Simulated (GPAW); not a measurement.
## STM contrast on 1T-TiO2 monolayer

What would a tunnelling microscope show on 1T-TiO2 monolayer?

Program: GPAW 26.7.0. Level of theory: GPAW, PAW setups; layer in a repeated cell with vacuum, relaxation of atoms and in-plane cell, in the first sound run; inputs show where later runs differ. Results are calculated unless marked as measured.

### Step 1. The starting structure

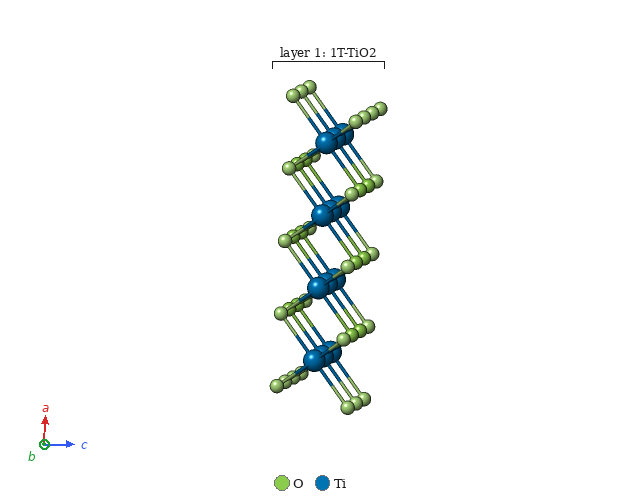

Start, viewed from the side, with the c axis across the page; oxygen green, titanium blue. 3×2×1 cells are drawn. Some periodic images of atoms are drawn too.

The cell holds 3 atoms: 2 O and 1 Ti. Its edges and angles: a = 2.990 Å, b = 2.990 Å, c = 16.461 Å, α = 90.0°, β = 90.0°, γ = 120.0°. Vacuum lies along c.

### Step 2. Relaxing the atoms

Forces are removed first; all later runs use this geometry.

Contents of run.py:

```python
import json
import numpy as np
from ase import Atoms
from ase.filters import FrechetCellFilter
from ase.optimize import BFGS
from gpaw import GPAW, PW

slab = Atoms(
    ['O', 'Ti', 'O'],
    positions=[
        [1.49500, 0.86314, 7.00000],
        [0.00000, 0.00000, 8.23060],
        [-0.00000, 1.72628, 9.46119]],
    cell=[[2.99, 0.0, 0.0], [-1.495, 2.58942, 0.0], [0.0, 0.0, 16.4612]],
    pbc=[True, True, True])

slab.calc = GPAW(mode=PW(600), xc='PBE', kpts={'size': (12, 12, 1), 'gamma': True},
                 occupations={'name': 'fermi-dirac', 'width': 0.05}, nbands='160%',
                 convergence={'density': 1e-05}, maxiter=200,
                 symmetry={'tolerance': 1e-3}, txt='slab.txt')
result = {}
# The in-plane cell is free; stress needs a cell that repeats along all three vectors
path = []
opt = BFGS(FrechetCellFilter(slab, mask=[1, 1, 0, 0, 0, 1]), maxstep=0.2)
opt.attach(lambda: path.append((slab.get_potential_energy(), slab.positions.tolist(), slab.get_forces().tolist())))
result['relaxed'] = bool(opt.run(fmax=0.02, steps=45))
result['path'] = path
result['cell'] = slab.cell.tolist()
print('in-plane lattice', slab.cell.cellpar().round(4)[[0, 1, 5]])
energy = slab.get_potential_energy()
fermi = slab.calc.get_fermi_level()
v = slab.calc.get_electrostatic_potential().mean((0, 1)) - fermi
n = slab.calc.get_pseudo_density().mean((0, 1))
L = slab.cell[2, 2]
z = np.arange(len(v)) * L / len(v)
low, high = slab.positions[:, 2].min(), slab.positions[:, 2].max()
below, above = np.interp([low - 4.8, high + 4.8], z, v)
slopes = [np.interp(x, z, np.gradient(v, z)) for x in (low - 4.8, high + 4.8)]
eps = np.array([[slab.calc.get_eigenvalues(k, s) for k in range(len(slab.calc.get_ibz_k_points()))]
                for s in range(slab.calc.get_number_of_spins())]) - fermi
top, bottom = eps[eps < 0].max(), eps[eps > 0].min()
dipole = slab.get_dipole_moment()[2]
print(f'energy {energy:.4f} eV, Fermi level {fermi:.4f} eV, dipole {dipole:.5f} e A')
print(f'potential 4.8 A off the faces, from the Fermi level: lower {below:.4f} eV, upper {above:.4f} eV')
print(f'slope of the potential there: lower {slopes[0]:.5f}, upper {slopes[1]:.5f} eV/A')
print(f'nearest levels on the mesh: {top:.4f} and {bottom:.4f} eV')
print('magnetic moment', round(slab.get_magnetic_moment(), 3))
result.update(energy=energy, fermi=fermi, dipole=dipole, below=below, above=above, slopes=slopes, edges=[top, bottom],
              z=z.tolist(), v=v.tolist(), n=n.tolist(), positions=slab.positions.tolist(),
              forces=slab.get_forces(apply_constraint=False).tolist(), moments=slab.get_magnetic_moments().tolist())
json.dump(result, open('result.json', 'w'))
```

Started as:

```sh
> OMP_NUM_THREADS=1 OPENBLAS_NUM_THREADS=1 python run.py
```

What it wrote:

```text
Step          Energy          fmax
BFGS:    0      -24.433859        4.127688
BFGS:    1      -24.915740        3.301940
BFGS:    2      -25.459723        1.062664
BFGS:    3      -25.530291        0.371637
BFGS:    4      -25.539138        0.318151
BFGS:    5      -25.560733        0.262802
BFGS:    6      -25.575807        0.113820
BFGS:    7      -25.582384        0.030750
BFGS:    8      -25.582688        0.003928
in-plane lattice [  2.9578   2.9578 120.    ]
energy -25.5827 eV, Fermi level -3.6189 eV, dipole -0.00005 e A
potential 4.8 A off the faces, from the Fermi level: lower 6.9426 eV, upper 6.9430 eV
slope of the potential there: lower -0.00062, upper 0.00046 eV/A
nearest levels on the mesh: -1.4831 and 1.3448 eV
magnetic moment 0.0
```

Run time: 3.7 min. Hardware: 1 thread of Arm Neoverse V2, shared host; peak memory 0.31 GiB.

Numbers from this step:

```yaml
dipole_along_the_normal: -5.44e-5 e·Å
levels_nearest_the_fermi_level_on_the_mesh: -1.483, 1.345 eV from the Fermi level
```

Table of electrostatic potential energy of an electron (without an applied field's), less the Fermi level, planar mean by z:

```
z (Å)  electrostatic potential energy of an electron (without an applied field's), less the Fermi level, planar mean (eV)
    0                                                                                                                6.94
    1                                                                                                                6.94
    2                                                                                                                6.94
    3                                                                                                                6.94
    4                                                                                                                6.94
    5                                                                                                                6.93
    6                                                                                                                6.66
    7                                                                                                               -4.60
    8                                                                                                               -16.9
    9                                                                                                               -11.1
   10                                                                                                                5.36
   11                                                                                                                6.90
   12                                                                                                                6.94
   13                                                                                                                6.94
   14                                                                                                                6.94
   15                                                                                                                6.94
   16                                                                                                                6.94
```

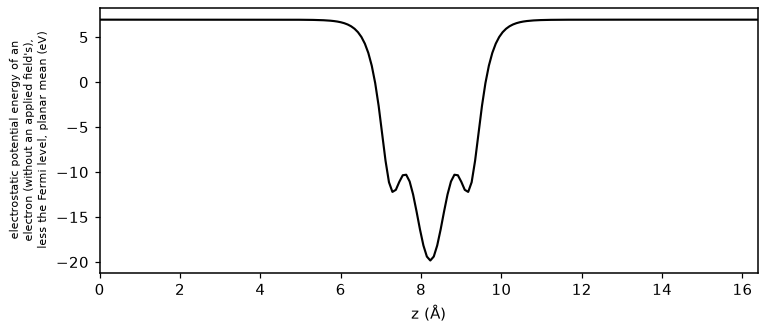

Electrostatic potential energy of an electron (without an applied field's), less the Fermi level, planar mean against z.

Table of pseudo valence density, planar mean by z:

```csv
z (Å),"pseudo valence density, planar mean (e/Å³)"
4,1.7e-5
5,5.6e-4
6,0.0212
7,0.750
8,1.37
9,0.957
10,0.131
11,0.00293
12,8.3e-5
```

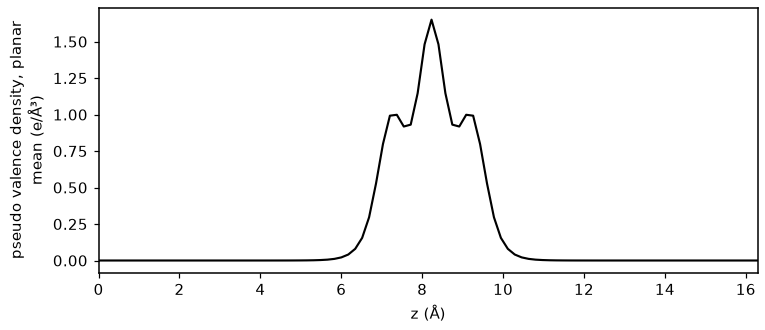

Pseudo valence density, planar mean against z.

The relaxation lowered the energy of the cell by 1.15 eV (energies extrapolated to zero smearing; the optimiser's log prints free energies). The largest force left on a free atom is 0.0039 eV/Å.

### Step 3. The slab's potential

The work function is the vacuum plateau of the electrostatic potential less the Fermi level; a dipole layer lets the two faces have plateaus of their own.

This step: GPAW, PAW setups; slab in vacuum (GPAW 26.7.0).

The cell differs from the one that the last finished run ended in (c 16.461 → 15.967 Å).

Contents of run.py:

```python
import json
import numpy as np
from ase import Atoms
from ase.dft.stm import STM
from gpaw import GPAW, PW

slab = Atoms(
    ['O', 'Ti', 'O'],
    positions=[
        [1.47888, 0.85383, 7.00000],
        [0.00000, 0.00000, 7.98329],
        [0.00000, 1.70767, 8.96657]],
    cell=[[2.95776, 0.0, 0.0], [-1.47888, 2.5615, 0.0], [0.0, 0.0, 15.9666]],
    pbc=[True, True, False])

slab.calc = GPAW(mode=PW(500), xc='PBE', kpts={'size': (12, 12, 1), 'gamma': True},
                 occupations={'name': 'fermi-dirac', 'width': 0.05}, nbands='160%',
                 convergence={'density': 1e-05}, maxiter=200,
                 poissonsolver={'dipolelayer': 'xy'},
                 symmetry={'tolerance': 1e-3}, txt='slab.txt')
result = {}
energy = slab.get_potential_energy()
fermi = slab.calc.get_fermi_level()
v = slab.calc.get_electrostatic_potential().mean((0, 1)) - fermi
n = slab.calc.get_pseudo_density().mean((0, 1))
L = slab.cell[2, 2]
z = np.arange(len(v)) * L / len(v)
low, high = slab.positions[:, 2].min(), slab.positions[:, 2].max()
below, above = np.interp([low - 4.8, high + 4.8], z, v)
slopes = [np.interp(x, z, np.gradient(v, z)) for x in (low - 4.8, high + 4.8)]
eps = np.array([[slab.calc.get_eigenvalues(k, s) for k in range(len(slab.calc.get_ibz_k_points()))]
                for s in range(slab.calc.get_number_of_spins())]) - fermi
top, bottom = eps[eps < 0].max(), eps[eps > 0].min()
dipole = slab.get_dipole_moment()[2]
print(f'energy {energy:.4f} eV, Fermi level {fermi:.4f} eV, dipole {dipole:.5f} e A')
print(f'potential 4.8 A off the faces, from the Fermi level: lower {below:.4f} eV, upper {above:.4f} eV')
print(f'slope of the potential there: lower {slopes[0]:.5f}, upper {slopes[1]:.5f} eV/A')
print(f'nearest levels on the mesh: {top:.4f} and {bottom:.4f} eV')
print('magnetic moment', round(slab.get_magnetic_moment(), 3))
result.update(energy=energy, fermi=fermi, dipole=dipole, below=below, above=above, slopes=slopes, edges=[top, bottom],
              z=z.tolist(), v=v.tolist(), n=n.tolist(), positions=slab.positions.tolist(),
              forces=slab.get_forces(apply_constraint=False).tolist(), moments=slab.get_magnetic_moments().tolist())

# Images need the states of the whole zone, up to time reversal
slab.calc = slab.calc.fixed_density(symmetry={'point_group': False}, txt='states.txt', nbands='250%',
                                    convergence={'bands': 'CBM+1.3'})
stm = STM(slab)
result['stm'] = []
for bias in [-1.0, 1.0]:
    height = high + 3.0
    current = stm.get_averaged_current(bias, height)
    x, y, h = stm.scan(bias, current)
    i, f = divmod(height / L * stm.ldos.shape[2], 1)
    I = abs((1 - f) * stm.ldos[:, :, int(i)] + f * stm.ldos[:, :, int(i) + 1])
    print(f'bias {bias} V: mean current at 3.0 A {current:.4e}, corrugation {np.ptp(h):.4f} A')
    result['stm'].append(dict(bias=bias, current=current, h=(h - high).tolist(), I=I.tolist()))
json.dump(result, open('result.json', 'w'))
```

What it wrote:

```text
energy -24.8850 eV, Fermi level -3.8842 eV, dipole -0.00023 e A
potential 4.8 A off the faces, from the Fermi level: lower 7.3111 eV, upper 7.3167 eV
slope of the potential there: lower -0.00187, upper 0.00187 eV/A
nearest levels on the mesh: -1.1111 and 1.7171 eV
magnetic moment 0.0
bias -1.0 V: mean current at 3.0 A 0.0000e+00, corrugation 0.0000 A
bias 1.0 V: mean current at 3.0 A 0.0000e+00, corrugation 0.0000 A
```

Elapsed: 69 s, on 1 thread; peak memory 0.37 GiB.

Numbers from this step:

| Quantity | Value |
| --- | --- |
| dipole along the normal | -2.32e-4 e·Å |
| levels nearest the Fermi level on the mesh | -1.111, 1.717 eV from the Fermi level |
| upper work function | 7.317 eV |
| lower work function | 7.311 eV |
| upper ionisation energy | 8.428 eV |

Electrostatic potential energy of an electron (without an applied field's), less the Fermi level, planar mean against z:

```
z (Å)  electrostatic potential energy of an electron (without an applied field's), less the Fermi level, planar mean (eV)
    0                                                                                                                7.31
    2                                                                                                                7.31
    4                                                                                                                7.31
    6                                                                                                                6.60
    8                                                                                                               -19.4
   10                                                                                                                6.69
   12                                                                                                                7.31
   14                                                                                                                7.32
```

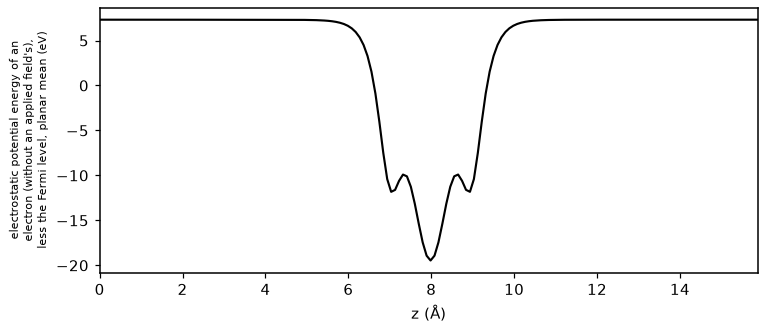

Electrostatic potential energy of an electron (without an applied field's), less the Fermi level, planar mean, plotted against z.

The pseudo valence density, planar mean oscillates, so the rows of the table below give means over windows of 2 Å about each position, cut where the curve ends. Its maxima inside the range that stand out by 2 % of the span (Å: e/Å³): 7.0: 1.02, 8.0: 1.65, 8.9: 1.02. Its minima: 7.4: 0.910, 8.6: 0.910.

Pseudo valence density, planar mean against z; means over each step:

| z (Å) | pseudo valence density, planar mean (e/Å³) |
| --- | --- |
| 2 | 0 |
| 4 | 2.0e-4 |
| 6 | 0.232 |
| 8 | 1.13 |
| 10 | 0.216 |
| 12 | 1.8e-4 |
| 14 | 0 |

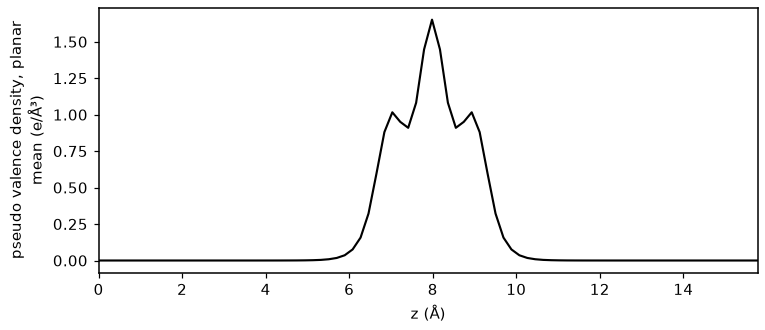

Pseudo valence density, planar mean against z.

The layer is gapped, so the Fermi level lies somewhere inside the gap, set by smearing and numerics, and these work functions are no property of the material; the band edges below the vacuum level are. The potential is flat to 0.002 eV/Å where it is read, so the vacuum is wide enough. At -1 and 1 V the search found no usable constant-current contour near the set height, since the window lies inside the gap and carries no current, so the printed corrugation is no image; it is left out.

### Step 4. Outcome

| Property | Result |
| --- | --- |
| work function, upper and lower face (Fermi level placed in the gap by the smearing) | 7.317 and 7.311 eV |
| ionisation energy from the upper face (highest filled level on the mesh) | 8.43 eV |
| electron affinity from the upper face (lowest empty Kohn-Sham level on the mesh) | 5.60 eV |
| dipole along the normal | -2.3e-4 e Å |

In words: With plane waves and PBE the ionisation energy from the upper face is 8.43 eV and the Kohn-Sham electron affinity 5.60 eV. The levels nearest the Fermi level on the mesh lie 2.83 eV apart, so the slab is gapped there: the smearing puts the Fermi level inside the gap, and from either face the ionisation energy is the work function plus 1.1 eV. Both are Kohn-Sham levels on the mesh, and semilocal gaps are too small, so the affinity tends to come out too large and the ionisation energy too small. The small printed dipole stands for a step of 5.5 meV from the lower to the upper face, and the probes find 5.6 meV; values this small are near the numerical noise of both. The layer's cell and atoms come from the relaxation; spin-orbit coupling and temperature are left out.

[Logs are printed without paths, hosts, clocks, repeated set-up lines and the standing remarks that a program may print on its own settings, such as how far it seeks lower states.]

[Hosts, paths, dates, database ids (printed as entryN), source tags and the programs' standing remarks are cut or masked in the printed files.]
